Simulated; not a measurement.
# GeBr₂ and SnBr₂ side by side

GeBr₂ and SnBr₂ in single layers of one structure, both computed with PBE. They differ in one element alone, Ge and Sn, which stand in one column of the periodic table. Each panel has its zero at its own valence-band top.

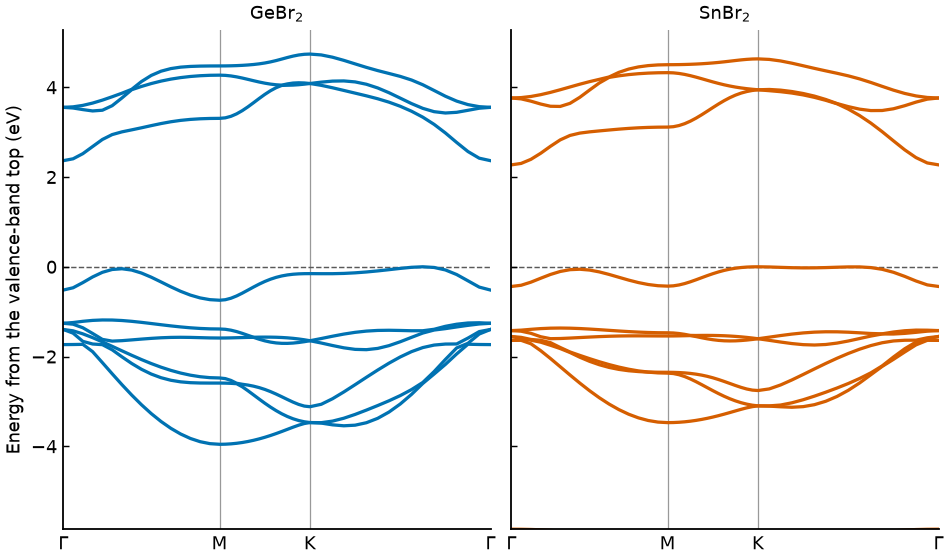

```
compound  a (Å)  gap on the path (eV)      kind                                     valence top  conduction bottom
   GeBr₂   4.00                  2.36  indirect  between Γ and K (about 38 % of the way from Γ)                  Γ
   SnBr₂   4.30                  2.27  indirect                                               K                  Γ
```

From GeBr₂ to SnBr₂ the gap falls, from 2.36 to 2.27 eV. Both gaps are indirect on this path. Spin–orbit coupling is left out, which matters most for the heaviest of them.

Measured cost of the runs behind these results (SCF, bands and DOS, PBE-D3(BJ), 3 atoms, k-mesh 18×18×1, cutoff 420 eV), on shared hosts:

| formula | hardware | wall time |
| --- | --- | --- |
| GeBr2 | 2 threads of Arm Neoverse V2 | 14 s |
| SnBr2 | 4 threads of Intel Xeon Platinum 8488C (Sapphire Rapids) | 11 s |
